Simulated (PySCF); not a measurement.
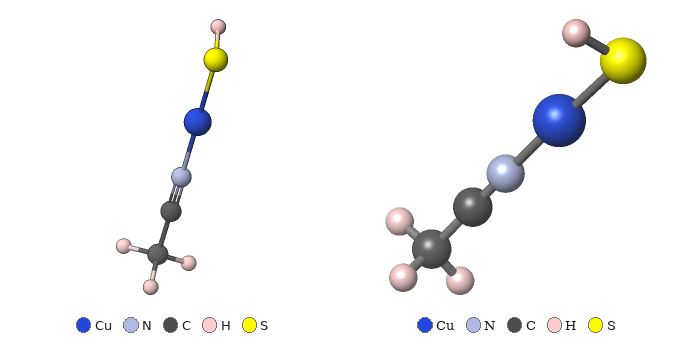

The same structure drawn twice, from different directions.

Charge 0, singlet. The computed structure is the end point of a PBE0-D3(BJ)/def2-SVP optimisation. No frequency run is at hand to confirm it as a minimum. Other spin states may lie lower.

Describe the molecule.

The molecule is C₂H₄CuNS. As SMILES it reads `CC#[N]->[Cu][SH]`. Coordination: 1 Cu linear; 1 N linear; 1 C linear; 1 C tetrahedral; 1 S bent.

Run time: the PBE0-D3(BJ)/def2-SVP geometry optimisation behind this (9 atoms in its input) took 38 s (wall time) on one thread of Arm Neoverse V1, with a peak memory of 0.43 GiB. The host was shared, so the time is rough.
